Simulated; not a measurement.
# ZrTi7N8: levels at named points, part 2 of 4

Aim: the gap, band edges and levels at named points of ZrTi7N8.

DFT PBEsol, scalar-relativistic, plane waves, PAW. Earlier steps stand in the parts before.

## (3) Coarse relaxation

Changes to input.yaml since step 2:

```diff
@@ -34 +34,6 @@
   eigenvalues: true
+relax:
+  adjacent_minimum: "off"
+  f_tol: 0.05
+  max_steps: 80
+  cell: { stress_tol: 0.5 }
```

The run is started by

```
> dft run input.yaml --threads 4 --pin off --max-ram 10240MiB --backend cpu --events-out ev --progress --plain --runs-dir out
```

Log:

```text
Warning: RAYON_NUM_THREADS=4 ignored (pool sized by the plan → 4); use --threads N
Engine: dft, aarch64-unknown-linux-gnu
Pseudopotentials: kind: paw
Pseudopotential: Zr, paw, valence charge 12, recommended cutoff 420 eV (normal), Zr.paw
Pseudopotential: Ti, paw, valence charge 12, recommended cutoff 420 eV (normal), Ti.paw
Pseudopotential: N, paw, valence charge 5, recommended cutoff 420 eV (normal), N.paw
Functional definition: PBEsol
  exchange = pbesol_x
  correlation = pbesol_c
Crystal: 16 atoms, lattice volume = 157.163 Å³
Basis set: ecut = 420 eV, 3119 PW (Γ), exchange–correlation on 90×90×90 points (8 copies of the dense FFT grid, shifted against one another)
Bands: 84, of which v1, the nominal top of the filled ones, is band 68 counted from 1 (67 counted from 0)
Symmetry: 48 space group operations
Space group: Fm-3m (ITA 225), of the structure as read, at distance tolerance 5.4e-5 Å
k-points: 8 of 64
Non-local potential: Zr, projectors of the file, l = 0: 3, l = 1: 2, l = 2: 2, l = 3: 2
Non-local potential: Ti, projectors of the file, l = 0: 3, l = 1: 2, l = 2: 3, l = 3: 1
Non-local potential: N, projectors of the file, l = 0: 2, l = 1: 2, l = 2: 1
PAW form: soft (Blöchl's): semilocal exchange-correlation on the pseudo side does not see the compensation charge
PAW frozen core: Zr, regenerated for the run's functional, and the local potential with it (the file was generated under x = pbe(κ = 0.804, μ = 0.2195149727645171), c = pbe(β = 0.06672455060314922))
PAW frozen core: Ti, regenerated for the run's functional, and the local potential with it (the file was generated under x = pbe(κ = 0.804, μ = 0.2195149727645171), c = pbe(β = 0.06672455060314922))
PAW frozen core: N, regenerated for the run's functional, and the local potential with it (the file was generated under x = pbe(κ = 0.804, μ = 0.2195149727645171), c = pbe(β = 0.06672455060314922))
PAW one-centre angular grid: Zr, 590 points (default); XC on 64 Gauss nodes
PAW one-centre angular grid: Ti, 590 points (default); XC on 64 Gauss nodes
PAW one-centre angular grid: N, 110 points (default); XC on 64 Gauss nodes
Initial density: superposition of atomic densities (neutral atoms: chi_scale 0, normalization atom), corrected by the library's trained network
Initial wavefunctions: pseudopotential atomic-orbital guess
Functional: x = pbesol(κ = 0.804, μ = 0.12345679012345678), c = pbesol(β = 0.046)
SCF iter   1: F=—  HF=-24503.803597 eV  |F-HF|=—  |Δ(HF+E_count)|=         —  Δρ=1.47e-2  dr2=3.46e-1  ethr=1.77e-3  ⟨swp⟩=4.1  Hψ=2402  notcnv=0
preconditioner: auto → Kerker (q_TF=auto, 2.663 Å⁻¹)  [metal: Δε(μ)=0.032 eV  Ē_g=8.305 eV  σ=0.100 eV  W_gap=0.18  n_scr=58 (ndim 8)  ℏωp=25.1 eV  f_vac=0.000  D(μ)=13.43/eV (n_scr^D=168)]
SCF iter   2: F=—  HF=-24503.730269 eV  |F-HF|=—  |Δ(HF+E_count)|=   7.33e-2  Δρ=4.83e-3  dr2=3.98e-2  ethr=2.55e-4  ⟨swp⟩=2.0  Hψ=955  notcnv=0  defer=5
SCF iter   3: F=—  HF=-24503.721945 eV  |F-HF|=—  |Δ(HF+E_count)|=   8.32e-3  Δρ=1.02e-3  dr2=1.15e-3  ethr=2.93e-5  ⟨swp⟩=2.0  Hψ=897  notcnv=0  defer=5
SCF iter   4: F=—  HF=-24503.721865 eV  |F-HF|=—  |Δ(HF+E_count)|=   8.03e-5  Δρ=1.37e-4  dr2=2.35e-5  ethr=8.43e-7  ⟨swp⟩=2.0  Hψ=815  notcnv=0  defer=5
SCF iter   5: F=—  HF=-24503.722008 eV  |F-HF|=—  |Δ(HF+E_count)|=   1.43e-4  Δρ=4.26e-5  dr2=2.89e-6  ethr=1.73e-8  ⟨swp⟩=2.5  Hψ=1199  notcnv=0  defer=5
SCF iter   6: F=—  HF=-24503.722008 eV  |F-HF|=—  |Δ(HF+E_count)|=   2.68e-8  Δρ=9.22e-6  dr2=1.52e-7  ethr=2.13e-9  ⟨swp⟩=2.0  Hψ=819  notcnv=0  defer=5
SCF iter   7: F=-24503.722008 eV  HF=-24503.722008 eV  |F-HF|=6.13e-9  |Δ(HF+E_count)|=   1.90e-8  Δρ=2.83e-6  dr2=1.11e-8  ethr=7.35e-11  ⟨swp⟩=9.2  Hψ=2482  notcnv=0
SCF 1 converged in 7 iterations: F = -24503.722008 eV  dr2 = 1.11e-8
relax step   1: F+E_penalty+E_count = -24503.72200842 eV  Δ(F+E_penalty+E_count) = +0.000e0 eV  max|allowed force component| = 1.143e0 eV/Å  Δτ_max = 0.0000 Å  P = -4.369 GPa  Ω = 157.163 Å³  (7 SCF iters, dr2 threshold 1.00e-7 eV, accepted)
Crystal: 16 atoms, lattice volume = 154.961 Å³
Basis set: ecut = 420 eV, 2975 PW (Γ), exchange–correlation on 90×90×90 points (8 copies of the dense FFT grid, shifted against one another)
Initial density: handed on by an earlier stage of this run
Initial wavefunctions: those handed on with the density
iter 1 solved again at ethr=4.64e-5 eV; its pass at ethr=3.10e-3 eV (dr2=6.32e-2 eV) is discarded
SCF iter   1: F=—  HF=-24503.952773 eV  |F-HF|=—  |Δ(HF+E_count)|=         —  Δρ=5.81e-3  dr2=6.37e-2  ethr=4.64e-5  ⟨swp⟩=1.5  Hψ=3127  notcnv=0
preconditioner: auto → Kerker (q_TF=auto, 2.670 Å⁻¹)  [metal: Δε(μ)=0.024 eV  Ē_g=8.481 eV  σ=0.100 eV  W_gap=0.13  n_scr=58 (ndim 8)  ℏωp=25.3 eV  f_vac=0.000  D(μ)=13.75/eV (n_scr^D=168)]
SCF iter   2: F=—  HF=-24503.945469 eV  |F-HF|=—  |Δ(HF+E_count)|=   7.30e-3  Δρ=2.47e-3  dr2=1.10e-2  ethr=4.64e-5  ⟨swp⟩=2.0  Hψ=820  notcnv=0
SCF iter   3: F=—  HF=-24503.944197 eV  |F-HF|=—  |Δ(HF+E_count)|=   1.27e-3  Δρ=5.46e-4  dr2=2.78e-4  ethr=8.10e-6  ⟨swp⟩=2.0  Hψ=849  notcnv=0
SCF iter   4: F=—  HF=-24503.944343 eV  |F-HF|=—  |Δ(HF+E_count)|=   1.45e-4  Δρ=1.30e-4  dr2=1.77e-5  ethr=2.04e-7  ⟨swp⟩=2.0  Hψ=877  notcnv=0
iter 5 did not close the SCF: its close was put off for the readings that it lacked (scf_convergence_deferred on its scf_iter line)
SCF iter   5: F=-24503.944342 eV  HF=-24503.944343 eV  |F-HF|=7.21e-7  |Δ(HF+E_count)|=   2.09e-7  Δρ=2.65e-5  dr2=1.57e-6  ethr=1.30e-8  ⟨swp⟩=2.2  Hψ=838  notcnv=0
SCF iter   6: F=-24503.944342 eV  HF=-24503.944342 eV  |F-HF|=2.40e-7  |Δ(HF+E_count)|=   2.00e-7  Δρ=9.65e-6  dr2=3.12e-7  ethr=1.16e-9  ⟨swp⟩=5.1  Hψ=2548  notcnv=0
SCF 2 converged in 6 iterations: F = -24503.944342 eV  dr2 = 3.12e-7
relax step   2: F+E_penalty+E_count = -24503.94434216 eV  Δ(F+E_penalty+E_count) = -2.223e-1 eV  max|allowed force component| = 3.175e-1 eV/Å  Δτ_max = 0.0403 Å  P = -1.171 GPa  Ω = 154.961 Å³  energy of the carried Pulay correction = +6.762e-3 eV  (6 SCF iters, dr2 threshold 1.60e-6 eV, accepted)
Crystal: 16 atoms, lattice volume = 154.173 Å³
iter 1 solved again at ethr=6.23e-6 eV; its pass at ethr=3.10e-3 eV (dr2=8.47e-3 eV) is discarded
SCF iter   1: F=—  HF=-24503.964599 eV  |F-HF|=—  |Δ(HF+E_count)|=         —  Δρ=2.13e-3  dr2=8.19e-3  ethr=6.23e-6  ⟨swp⟩=2.0  Hψ=2744  notcnv=0
preconditioner: auto → Kerker (q_TF=auto, 2.672 Å⁻¹)  [metal: Δε(μ)=0.011 eV  Ē_g=8.493 eV  σ=0.100 eV  W_gap=0.06  n_scr=58 (ndim 8)  ℏωp=25.4 eV  f_vac=0.000  D(μ)=13.86/eV (n_scr^D=168)]
SCF iter   2: F=—  HF=-24503.963657 eV  |F-HF|=—  |Δ(HF+E_count)|=   9.42e-4  Δρ=9.56e-4  dr2=1.58e-3  ethr=6.02e-6  ⟨swp⟩=2.0  Hψ=811  notcnv=0
SCF iter   3: F=—  HF=-24503.963560 eV  |F-HF|=—  |Δ(HF+E_count)|=   9.72e-5  Δρ=1.92e-4  dr2=3.62e-5  ethr=1.16e-6  ⟨swp⟩=2.0  Hψ=847  notcnv=0
SCF iter   4: F=—  HF=-24503.963561 eV  |F-HF|=—  |Δ(HF+E_count)|=   1.55e-6  Δρ=3.86e-5  dr2=1.84e-6  ethr=2.66e-8  ⟨swp⟩=2.0  Hψ=870  notcnv=0
iter 5 did not close the SCF: its close was put off for the readings that it lacked (scf_convergence_deferred on its scf_iter line)
SCF iter   5: F=-24503.963561 eV  HF=-24503.963561 eV  |F-HF|=1.04e-7  |Δ(HF+E_count)|=   8.81e-8  Δρ=8.28e-6  dr2=1.85e-7  ethr=1.35e-9  ⟨swp⟩=2.1  Hψ=836  notcnv=0
SCF iter   6: F=-24503.963561 eV  HF=-24503.963561 eV  |F-HF|=2.00e-8  |Δ(HF+E_count)|=   3.19e-8  Δρ=2.81e-6  dr2=2.52e-8  ethr=1.36e-10  ⟨swp⟩=3.2  Hψ=1953  notcnv=0
SCF 3 converged in 6 iterations: F = -24503.963561 eV  dr2 = 2.52e-8
relax step   3: F+E_penalty+E_count = -24503.96356123 eV  Δ(F+E_penalty+E_count) = -1.922e-2 eV  max|allowed force component| = 9.976e-3 eV/Å  Δτ_max = 0.0154 Å  P = +0.144 GPa  Ω = 154.173 Å³  energy of the carried Pulay correction = +9.204e-3 eV  (6 SCF iters, dr2 threshold 1.60e-6 eV, accepted)
Initial wavefunctions: pseudopotential atomic-orbital guess (no wavefunctions were taken with the density)
iter 1 solved again at ethr=8.04e-9 eV; its pass at ethr=3.10e-3 eV (dr2=1.09e-5 eV) is discarded
SCF iter   1: F=—  HF=-24503.954839 eV  |F-HF|=—  |Δ(HF+E_count)|=         —  Δρ=1.11e-4  dr2=3.22e-6  ethr=8.04e-9  ⟨swp⟩=4.2  Hψ=4446  notcnv=0
preconditioner: auto → Kerker (q_TF=auto, 2.672 Å⁻¹)  [metal: Δε(μ)=0.012 eV  Ē_g=8.483 eV  σ=0.100 eV  W_gap=0.07  n_scr=58 (ndim 8)  ℏωp=25.4 eV  f_vac=0.000  D(μ)=13.88/eV (n_scr^D=168)]
SCF iter   2: F=—  HF=-24503.954842 eV  |F-HF|=—  |Δ(HF+E_count)|=   3.30e-6  Δρ=5.61e-5  dr2=5.80e-7  ethr=2.37e-9  ⟨swp⟩=2.0  Hψ=923  notcnv=0
SCF iter   3: F=—  HF=-24503.954843 eV  |F-HF|=—  |Δ(HF+E_count)|=   9.12e-7  Δρ=1.02e-5  dr2=2.76e-8  ethr=4.26e-10  ⟨swp⟩=2.0  Hψ=937  notcnv=0
iter 4 did not close the SCF: its close was put off for the readings that it lacked (scf_convergence_deferred on its scf_iter line)
SCF iter   4: F=-24503.954843 eV  HF=-24503.954843 eV  |F-HF|=1.42e-10  |Δ(HF+E_count)|=   2.92e-8  Δρ=4.06e-7  dr2=2.50e-10  ethr=2.03e-11  ⟨swp⟩=2.0  Hψ=880  notcnv=0
iter 5 did not close the SCF: its close was put off for the readings that it lacked (scf_convergence_deferred on its scf_iter line)
SCF iter   5: F=-24503.954843 eV  HF=-24503.954843 eV  |F-HF|=4.73e-11  |Δ(HF+E_count)|=  4.00e-11  Δρ=1.66e-7  dr2=6.58e-11  ethr=1.00e-12  ⟨swp⟩=1.2  Hψ=674  notcnv=0
iter 6 did not close the SCF: its close was put off for the readings that it lacked (scf_convergence_deferred on its scf_iter line)
SCF iter   6: F=-24503.954843 eV  HF=-24503.954843 eV  |F-HF|=7.28e-12  |Δ(HF+E_count)|=  1.46e-11  Δρ=6.90e-8  dr2=1.09e-11  ethr=1.00e-12  ⟨swp⟩=1.0  Hψ=672  notcnv=0
iter 7 did not close the SCF: its close was put off for the readings that it lacked (scf_convergence_deferred on its scf_iter line)
SCF iter   7: F=-24503.954843 eV  HF=-24503.954843 eV  |F-HF|=3.64e-12  |Δ(HF+E_count)|=  3.64e-12  Δρ=2.61e-8  dr2=1.17e-12  ethr=1.00e-12  ⟨swp⟩=1.0  Hψ=672  notcnv=0
SCF iter   8: F=-24503.954843 eV  HF=-24503.954843 eV  |F-HF|=3.64e-12  |Δ(HF+E_count)|=  3.64e-12  Δρ=9.43e-9  dr2=1.60e-13  ethr=1.00e-12  ⟨swp⟩=1.5  Hψ=1403  notcnv=0
SCF 4 converged in 8 iterations: F = -24503.954843 eV  dr2 = 1.60e-13
relax step   4: F+E_penalty+E_count = -24503.95484338 eV  Δ(F+E_penalty+E_count) = +8.718e-3 eV  max|allowed force component| = 9.636e-3 eV/Å  Δτ_max = 0.0000 Å  P = +0.052 GPa  Ω = 154.173 Å³  stress off target by 5.20e-2 GPa  SCF on the basis re-selected at this cell (its energy is not comparable with the rows above)  (8 SCF iters)
basis re-selected at this cell: Δ(F+E_penalty+E_count) = +8.718e-3 eV, ΔP = -0.092 GPa vs the last step (what re-selecting the basis moved, of the pressure what is left beyond the Pulay correction that the steps carried, after the strain that the cell walked since its last selection, with what the two solves' SCF thresholds leave and, on support functions, any second-order correction that the steps lacked; it is no measure of the basis error at this ecutwfc). This SCF's stress stands 5.20e-2 GPa from its target on what of the cell is left free (relax.cell.stress_tol is 5.00e-1 GPa) and its largest allowed force component is 9.64e-3 eV/Å (relax.f_tol is 5.00e-2 eV/Å): within both
SCF converged after 8 iterations
Free energy (F): -24503.954843 eV
Harris-Foulkes:  -24503.954843 eV  (|F-HF|=3.64e-12)
Internal energy: -24503.885421 eV  (E = F + TS)
E sigma→0 (E₀):  -24503.920132 eV
Entropy (-TS):   -0.069422 eV (-4.339 meV/atom)
Fermi energy:    17.478549 eV
--- Per-component energies (eV) ---
  E_band       = -618.552973
  E_kinetic    = 3318.292926
  E_local      = -6063.165568  (includes V_loc(G=0)·N_el)
  E_nonlocal   = 493.990037
  E_hartree    = 2364.479063
  E_xc         = -1334.916526
  E_vxc        = -1677.831528  (∫ρ·V_xc dr)
  E_paw        = -11031.296658  (= ΣΔE_a)
  E_vpaw       = -1418.798555  (= ΣTr[D̂ρ^β])
  E_aug_tail   = 0.001571  (compensation charges beyond the density's cutoff)
  E_ewald      = -12252.636468
  E_core_change = 1.366201  (= ΣΔE_core)
  E_smearing   = -0.069422  (= −TS)
  E_closure    = -0.000000  (closes the sum)
  Σ components = -24503.954843   (vs F -24503.954843, Δ=0.00e0)
--- Forces (eV/Å), atoms counted from 1 ---
  atom   1  Zr    -0.00000000    -0.00000000     0.00000000
  atom   2  Ti    -0.00000000     0.00000000     0.00000000
  atom   3  Ti    -0.00000000    -0.00000000    -0.00000000
  atom   4  Ti    -0.00000000    -0.00000000     0.00000000
  atom   5  Ti    -0.00000000    -0.00000000    -0.00000000
  atom   6  Ti    -0.00000000    -0.00000000    -0.00000000
  atom   7  Ti    -0.00000000     0.00000000     0.00000000
  atom   8  Ti    -0.00000000     0.00000000    -0.00000000
  atom   9  N     -0.00000000    -0.00000000     0.00000000
  atom  10  N     -0.00000000    -0.00000000    -0.00963627
  atom  11  N      0.00963627    -0.00000000    -0.00000000
  atom  12  N      0.00000000    -0.00963627     0.00000000
  atom  13  N      0.00000000     0.00963627    -0.00000000
  atom  14  N     -0.00963627    -0.00000000     0.00000000
  atom  15  N      0.00000000     0.00000000     0.00963627
  atom  16  N     -0.00000000    -0.00000000     0.00000000
  max |Σ_I F_I| component: 4.77e-18 eV/Å
--- Stress (GPa, compression-positive) ---
        0.051990       0.000000      -0.000000
        0.000000       0.051990      -0.000000
       -0.000000      -0.000000       0.051990
  P = ⅓ Tr σ = 0.0520 GPa (0.520 kbar)
--- Band table (eV; the first three rows and the last of 8) ---
  k-point 0: bands = ["-40.0411", "-39.9663", "-39.9663", "-39.9663", "-39.9352", "-39.9352", "-39.8683", "-31.3722", "-16.8083", "-16.7575", "-16.7575", "-16.7575", "-16.6201", "-16.6201", "-16.6201", "-16.3709", "-16.3709", "-16.3709", "-16.2848", "-16.2848", "-16.2848", "-16.2212", "-16.2212", "-16.2202", "-16.2202", "-16.2202", "-16.1509", "-16.1509", "-16.1509", "-9.7547", "-9.7547", "-9.7547", "0.4415", "1.6665", "1.6665", "1.8911", "2.9395", "3.0766", "3.0766", "3.0766", "9.2263", "9.2263", "9.2263", "9.5643", "11.6117", "11.6117", "11.8109", "11.8109", "11.8109", "11.9633", "11.9633", "11.9633", "11.9653", "11.9653", "11.9653", "14.1241", "14.1241", "14.1241", "14.2414", "14.2414", "14.2414", "14.4087", "14.4087", "14.4087", "15.3614", "15.3614", "15.3614", "16.8745", "16.8745", "16.8745", "18.1600", "18.1600", "19.0947", "19.0947", "19.1346", "19.1797", "19.1797", "19.1797", "19.4165", "19.4165", "19.4165", "19.5723", "19.5723", "19.7639"]
  k-point 1: bands = ["-40.0295", "-39.9761", "-39.9617", "-39.9617", "-39.9397", "-39.9397", "-39.8702", "-31.3728", "-16.7575", "-16.7158", "-16.7158", "-16.6868", "-16.6176", "-16.5773", "-16.5773", "-16.3951", "-16.3951", "-16.3492", "-16.3269", "-16.2839", "-16.2839", "-16.2726", "-16.2726", "-16.2424", "-16.2333", "-16.2250", "-16.2250", "-16.1594", "-16.1594", "-9.7820", "-9.7627", "-9.7627", "0.7637", "1.8447", "1.8447", "2.0342", "2.5536", "2.8042", "2.8619", "2.8619", "9.6573", "9.6573", "9.8457", "10.1641", "11.4960", "11.4960", "11.6607", "11.8996", "11.8996", "11.9521", "12.1024", "12.1024", "12.2045", "12.2451", "12.2451", "12.9429", "12.9429", "13.0873", "13.6838", "13.8428", "13.8428", "13.9923", "14.3725", "14.3725", "15.5580", "15.5580", "15.5914", "17.2511", "17.2511", "17.4515", "18.5257", "18.5257", "18.6651", "18.8623", "18.8623", "19.1978", "19.2693", "19.2789", "19.2789", "19.4162", "19.4162", "19.6442", "19.7581", "19.7581"]
  k-point 2: bands = ["-40.0051", "-39.9990", "-39.9508", "-39.9508", "-39.9508", "-39.9508", "-39.8719", "-31.3733", "-16.6718", "-16.6684", "-16.6578", "-16.6578", "-16.5308", "-16.5308", "-16.4813", "-16.4734", "-16.3883", "-16.3883", "-16.3831", "-16.3831", "-16.3278", "-16.3006", "-16.2916", "-16.2720", "-16.2720", "-16.2331", "-16.2331", "-16.1677", "-16.1677", "-9.8090", "-9.7706", "-9.7706", "1.5893", "1.5980", "2.1755", "2.1755", "2.3828", "2.4152", "2.4963", "2.4963", "10.6653", "10.6653", "10.7364", "10.7364", "10.8895", "11.1241", "11.8389", "11.8995", "11.9062", "11.9062", "12.1012", "12.1443", "12.3277", "12.3277", "12.8129", "12.8129", "12.8414", "12.8730", "12.9191", "12.9191", "13.0696", "13.0696", "13.1144", "13.1144", "17.0077", "17.0077", "17.0206", "17.1257", "17.1257", "17.2248", "17.9505", "17.9505", "18.1196", "18.1196", "18.1652", "18.2276", "19.4882", "19.5016", "19.5016", "19.5031", "19.7150", "19.7150", "19.7960", "19.8243"]
  k-point 7: bands = ["-39.9895", "-39.9895", "-39.9725", "-39.9670", "-39.9441", "-39.9441", "-39.8726", "-31.3737", "-16.5907", "-16.5907", "-16.5892", "-16.5666", "-16.5226", "-16.5019", "-16.5019", "-16.5001", "-16.4959", "-16.4309", "-16.4083", "-16.4083", "-16.3103", "-16.3055", "-16.2895", "-16.2782", "-16.2766", "-16.2766", "-16.2241", "-16.2241", "-16.1933", "-9.7974", "-9.7974", "-9.7832", "1.7312", "1.9466", "1.9714", "1.9714", "2.2716", "2.4628", "2.5604", "2.5604", "10.7917", "10.7917", "10.8938", "10.9393", "11.0463", "11.0463", "11.1081", "11.2013", "11.9254", "11.9651", "12.2046", "12.2371", "12.2371", "12.3590", "12.3590", "12.5179", "12.8595", "12.9524", "12.9930", "12.9930", "13.1326", "13.2070", "13.3378", "13.3378", "16.8570", "16.8873", "16.8873", "16.9202", "18.3658", "18.3658", "18.5074", "18.5246", "18.6458", "18.6907", "18.7752", "18.7752", "19.1302", "19.1408", "19.1408", "19.1732", "19.2349", "19.2349", "19.3168", "19.7704"]
--- Relaxed structure (3 steps of the walk, 3 accepted, 1 SCFs on fresh bases) ---
  F+E_penalty+E_count = -24503.95484338 eV   max|allowed force component| = 9.636e-3 eV/Å   (the final SCF, on the basis selected at the relaxed cell)
  cell:  # Å, volume = 154.1727 Å³
    - [-4.255910598697232, -4.255910598697232, -6.623983642764267e-34]
    - [-6.942444394820242e-34, -4.255910598697232, 4.255910598697232]
    - [-4.255910598697232, -3.4393761222045225e-34, 4.255910598697232]
  atoms:
    - { symbol: Zr, position: [0.5, -3.6575927651915055e-35, -3.6575927651915055e-35] }
    - { symbol: Ti, position: [3.290638707129295e-19, 5.062521087891242e-20, -5.0625210878912466e-20] }
    - { symbol: Ti, position: [0.5, 0.5, 0.0] }
    - { symbol: Ti, position: [0.0, 0.5, 0.0] }
    - { symbol: Ti, position: [0.5, 0.0, 0.5] }
    - { symbol: Ti, position: [0.0, 0.0, 0.5] }
    - { symbol: Ti, position: [0.5, 0.5, 0.5] }
    - { symbol: Ti, position: [0.0, 0.5, 0.5] }
    - { symbol: N, position: [0.75, 0.25, 0.25] }
    - { symbol: N, position: [0.24349883609747586, 0.25650116390252414, 0.25650116390252414] }
    - { symbol: N, position: [0.7565011639025241, 0.7434988360974758, 0.2565011639025242] }
    - { symbol: N, position: [0.2434988360974759, 0.7434988360974759, 0.25650116390252414] }
    - { symbol: N, position: [0.7565011639025241, 0.2565011639025242, 0.7434988360974758] }
    - { symbol: N, position: [0.2434988360974759, 0.25650116390252414, 0.7434988360974759] }
    - { symbol: N, position: [0.7565011639025241, 0.7434988360974759, 0.7434988360974759] }
    - { symbol: N, position: [0.25, 0.75, 0.75] }
```

Wall time 8.2 s (4 threads of Arm Neoverse V2, shared host); peak memory 0.72 GiB.

The steps of the relaxation:

```csv
step,energy from step 1 (eV/cell),largest force component (eV/Å),pressure (GPa),volume (Å³)
1,0.0000,1.1429,-4.37,157.16
2,-0.2223,0.3175,-1.17,154.96
3,-0.2416,0.0100,0.14,154.17
4,-0.2328,0.0096,0.05,154.17
```

Step 1 is the start. Step 4 repeats the geometry before it on a plane-wave basis chosen anew for that cell, so its energy need not be comparable with the rows above.

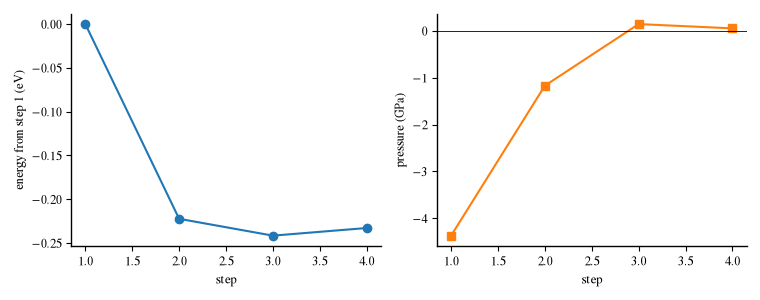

Energy and pressure along the relaxation.

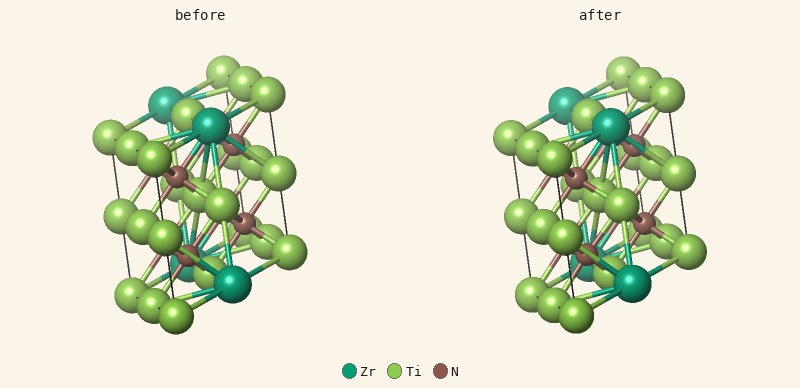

Before and after, at one scale.

|  | before | after | change |
| --- | --- | --- | --- |
| a (Å) | 6.057 | 6.019 | -0.6 % |
| b (Å) | 6.057 | 6.019 | -0.6 % |
| c (Å) | 6.057 | 6.019 | -0.6 % |
| volume (Å³/atom) | 9.82 | 9.64 | -1.9 % |
| shortest distance (Å) | 2.142 | 2.073 | -3.2 % |
| space group (0.01 Å) | Fm-3m | Fm-3m | same |

The run keeps the 48 symmetry operations of the start, so it could not have lowered the symmetry.

[end of part 2 of 4]
